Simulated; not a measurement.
## Run report: Mo, single-point calculation

The run: single-point calculation of Mo (Im-3m, 1 atom in the cell). Method and program: DFT, PBE, PAW with the program's default frozen-core files, scalar-relativistic, no spin polarisation.

Its volume is 0.49 times that of the source entry. It belongs to a series of runs on one base structure; here: volume scaled by 0.491, to set the pressure.

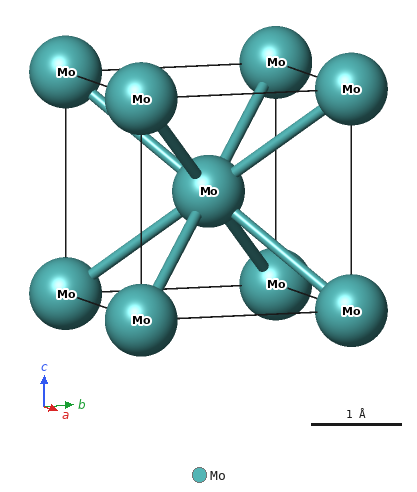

**Figure 1.** The input geometry (ball-and-stick view of the cell 2 times as large as that of the calculation, set on its symmetry axes, seen slightly off an axis). Near neighbours in the crystal (not all of them lie inside the picture): Mo has 8 Mo at 2.16 Å.

**Summary**

```tsv
quantity	value
outcome	converged
space group (tolerance 0.01 Å)	Im-3m (229)
electrons treated	14
free energy	−4945.6522 eV
Fermi energy	45.123 eV
pressure	732.28 GPa
largest force (length of the vector)	under 0.001 eV/Å
hardware	1 thread of Intel Xeon @ 2.90GHz (Ice Lake), 64 GiB of memory available, shared host
wall time	1.7 s
peak memory	0.33 GiB
```

**Remarks**

The cell is under a pressure of 732 GPa at this level, so it is not at its equilibrium volume.

**The input**
```yaml
crystal:
  lattice:
    - [-1.246905367, 1.246905367, 1.246905367]
    - [1.246905367, -1.246905367, 1.246905367]
    - [1.246905367, 1.246905367, -1.246905367]
  atoms:
    - { symbol: Mo, position: [0.0, 0.0, 0.0] }
kpoints:
  mp_grid: { grid: [21, 21, 21] }
scf:
  occupations: { method: fermi_dirac, width: 0.1 }
hamiltonian:
  xc: pbe
  pseudopotentials: { kind: paw }
output:
  forces: true
  stress: true
  eigenvalues: true
```

Launch command:
```bash
dft run input.yaml --threads 1 --pin off --max-ram 3584MiB --backend cpu --events-out ev --progress --plain --runs-dir out
```

**Output**
```
Engine: dft, x86_64-unknown-linux-gnu
Pseudopotentials: kind: paw
Pseudopotential: Mo, paw, valence charge 14, recommended cutoff 420 eV (normal), Mo.paw
Functional definition: PBE
  parameter kappa = 0.804
  parameter beta = 0.06672455060314922
  exchange = pbe_x(kappa = kappa, mu = beta*pi^2/3)
  correlation = pbe_c(beta = beta)
Crystal: 1 atoms, lattice volume = 7.755 Å³
Basis set: ecut = 420 eV, 141 PW (Γ), exchange–correlation on 30×30×30 points (8 copies of the dense FFT grid, shifted against one another)
Bands: 11, of which v1, the nominal top of the filled ones, is band 7 counted from 1 (6 counted from 0)
Symmetry: 48 space group operations
Space group: Im-3m (ITA 229), of the structure as read, at distance tolerance 2.0e-5 Å
k-points: 286 of 9261
Non-local potential: Mo, projectors of the file, l = 0: 3, l = 1: 2, l = 2: 2, l = 3: 1
PAW form: soft (Blöchl's): semilocal exchange-correlation on the pseudo side does not see the compensation charge
PAW one-centre angular grid: Mo, 590 points (default); XC on 64 Gauss nodes
Initial density: superposition of atomic densities (neutral atoms: chi_scale 0, normalization atom), corrected by the library's trained network
Initial wavefunctions: pseudopotential atomic-orbital guess
Functional: x = pbe(κ = 0.804, μ = 0.2195149727645171), c = pbe(β = 0.06672455060314922)
SCF iter   1: F=—  HF=-4945.941843 eV  |F-HF|=—  |Δ(HF+E_count)|=         —  Δρ=1.48e-1  dr2=8.50e-1  ethr=1.77e-3  ⟨swp⟩=5.1  Hψ=19172  notcnv=0
preconditioner: auto → none  [metal: Δε(μ)=0.028 eV  Ē_g=31.243 eV  σ=0.100 eV  W_gap=0.07  n_scr=0 (ndim 8)  ℏωp=46.2 eV  f_vac=0.000  D(μ)=0.67/eV (n_scr^D=12)]
SCF iter   2: F=—  HF=-4945.667953 eV  |F-HF|=—  |Δ(HF+E_count)|=   2.74e-1  Δρ=6.27e-2  dr2=9.93e-2  ethr=1.77e-3  ⟨swp⟩=2.7  Hψ=8269  notcnv=0  defer=18
SCF iter   3: F=—  HF=-4945.652131 eV  |F-HF|=—  |Δ(HF+E_count)|=   1.58e-2  Δρ=1.26e-2  dr2=2.98e-3  ethr=7.09e-4  ⟨swp⟩=2.0  Hψ=4161  notcnv=0  defer=18
SCF iter   4: F=—  HF=-4945.652159 eV  |F-HF|=—  |Δ(HF+E_count)|=   2.81e-5  Δρ=7.88e-4  dr2=1.50e-5  ethr=2.13e-5  ⟨swp⟩=1.4  Hψ=3422  notcnv=0  defer=18
SCF iter   5: F=—  HF=-4945.652155 eV  |F-HF|=—  |Δ(HF+E_count)|=   3.66e-6  Δρ=1.72e-4  dr2=1.43e-6  ethr=1.07e-7  ⟨swp⟩=2.1  Hψ=4942  notcnv=0  defer=18
SCF iter   6: F=-4945.652155 eV  HF=-4945.652155 eV  |F-HF|=2.56e-8  |Δ(HF+E_count)|=   5.51e-7  Δρ=2.83e-5  dr2=4.02e-8  ethr=7.14e-10  ⟨swp⟩=3.5  Hψ=13937  notcnv=0
SCF 1 converged in 6 iterations: F = -4945.652155 eV  dr2 = 4.02e-8
  greatest PAW one-centre occupation: 1.012 electrons in one spin orbital (limit 2), on the Mo atom at site 0 (counted from 0), in its partial waves of l = 1
SCF converged after 6 iterations
Free energy (F): -4945.652155 eV
Harris-Foulkes:  -4945.652155 eV  (|F-HF|=2.56e-8)
Internal energy: -4945.630064 eV  (E = F + TS)
E sigma→0 (E₀):  -4945.641109 eV
Entropy (-TS):   -0.022091 eV (-22.091 meV/atom)
Fermi energy:    45.123221 eV
--- Per-component energies (eV) ---
  E_band       = 249.891191
  E_kinetic    = 494.530048
  E_local      = -265.466283  (includes V_loc(G=0)·N_el)
  E_nonlocal   = 159.100432
  E_hartree    = 132.465547
  E_xc         = -196.530763
  E_vxc        = -246.703600  (∫ρ·V_xc dr)
  E_paw        = -3210.406895  (= ΣΔE_a)
  E_vpaw       = -156.504868  (= ΣTr[D̂ρ^β])
  E_aug_tail   = 0.000050  (compensation charges beyond the density's cutoff)
  E_ewald      = -2059.322199
  E_smearing   = -0.022091  (= −TS)
  E_closure    = -0.000000  (closes the sum)
  Σ components = -4945.652155   (vs F -4945.652155, Δ=0.00e0)
--- Forces (eV/Å), atoms counted from 1 ---
  atom   1  Mo     0.00000000    -0.00000000    -0.00000000
  max |Σ_I F_I| component: 5.96e-32 eV/Å
--- Stress (GPa, compression-positive) ---
      732.279114      -0.000000       0.000000
        0.000000     732.279114      -0.000000
       -0.000000      -0.000000     732.279114
  P = ⅓ Tr σ = 732.2791 GPa (7322.791 kbar)
--- Band table (eV; the first three rows and the last of 286) ---
  k-point 0: bands = ["-19.8983", "12.2831", "12.2831", "12.2831", "38.6842", "40.7794", "40.7794", "40.7794", "47.1707", "47.1707", "58.7293"]
  k-point 1: bands = ["-19.8432", "12.0408", "12.2088", "12.2763", "38.9151", "40.6133", "40.7760", "41.0256", "46.8161", "47.1416", "58.9744"]
  k-point 2: bands = ["-19.6802", "11.3549", "11.9970", "12.2563", "39.3034", "40.1570", "40.9728", "41.7509", "46.1082", "47.0796", "59.6597"]
  k-point 285: bands = ["-14.8860", "6.3228", "6.3711", "6.3711", "30.8731", "30.9813", "53.8371", "53.8371", "54.0697", "61.8470", "62.4844"]
```
